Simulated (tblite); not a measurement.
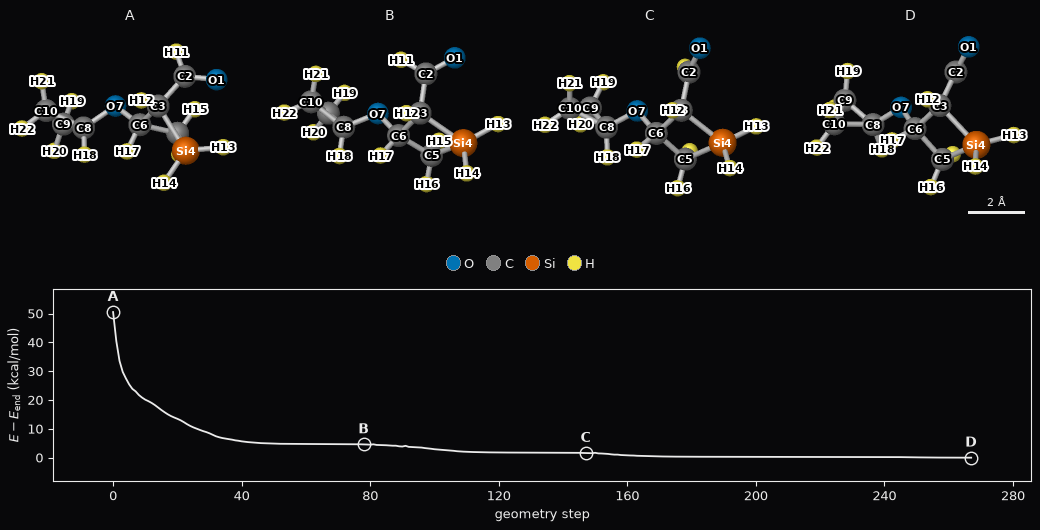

Frames of a relaxation of C$_{7}$H$_{12}$O$_{2}$Si, marked on the history of the run. A ball-and-stick model, seen at a tilt.

These are results of tblite, GFN2-xTB geometry optimisation, gas phase, not measurements. 

**What happens along the run?**

Over 267 geometry steps the energy falls by 50.5 kcal/mol. The atom that moves furthest after the best rigid fit is H16 (1.99 Å). Largest moves by element: H 1.99 Å, O 1.57 Å, C 1.18 Å, Si 0.44 Å. Some distances before and after: C3–C5 2.068 → 2.374 Å, C3–C6 1.480 → 1.541 Å, C10–H22 1.135 → 1.079 Å, C5–C6 1.503 → 1.551 Å. Among the angles between lasting bonds that change: C3–C6–C5 87.8° → 100.3°, C3–Si4–C5 65.9° → 76.1°, C3–C6–O7 120.4° → 111.9°. Among other motions, torsion angles change about C2–C3 by about 75°, O7–C8 by about 65°, C6–O7 by about 45°. From step 0 to 78: H14 moves most (1.65 Å), energy −45.9 kcal/mol. From step 78 to 147: H11 moves most (1.16 Å), energy −3.00 kcal/mol. From step 147 to 267: H21 moves most (1.07 Å), energy −1.61 kcal/mol.

The GFN2-xTB geometry optimisation behind this (22 atoms in its input) took 4.4 s on one thread of Arm Neoverse N1, with a peak memory of 0.18 GiB. The host was shared with other jobs, which can slow a run.
